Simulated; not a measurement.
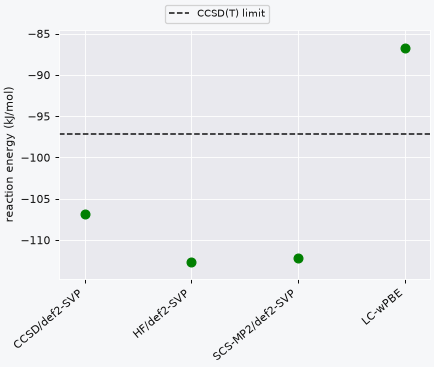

Electronic reaction energy of Si₂H₆O₂ (O[SiH](O)[SiH3]) + SiNH₂F₃ (N[Si](F)(F)F) → Si₂NH₄O₂F₃ (O[SiH](O)N[Si](F)(F)F) + SiH₄ ([SiH4]) (SMILES in brackets) at several levels (functionals in def2-TZVPP unless a basis is named), isolated molecules at PBE0-D4 triple-zeta geometries, minima by their frequencies, no zero-point or thermal terms. The line is frozen-core CCSD(T) at the basis limit (MP2 extrapolated from triple and quadruple zeta, plus CCSD(T) less MP2 in a smaller set). The distance of CCSD/def2-SVP, HF/def2-SVP and SCS-MP2/def2-SVP to the limit includes basis error.

### What range do the values span, the line included?

From −112.6 kJ/mol (HF/def2-SVP) to −86.7 kJ/mol (LC-wPBE).

### Give the values.

| level | kJ/mol | less CCSD(T) limit |
| --- | --- | --- |
| CCSD/def2-SVP | −106.8 | −9.6 |
| HF/def2-SVP | −112.6 | −15.4 |
| SCS-MP2/def2-SVP | −112.2 | −15.0 |
| LC-wPBE | −86.7 | 10.5 |
| CCSD(T) limit | −97.2 | 0.0 |

Known limits of this run: one conformer of each flexible molecule.
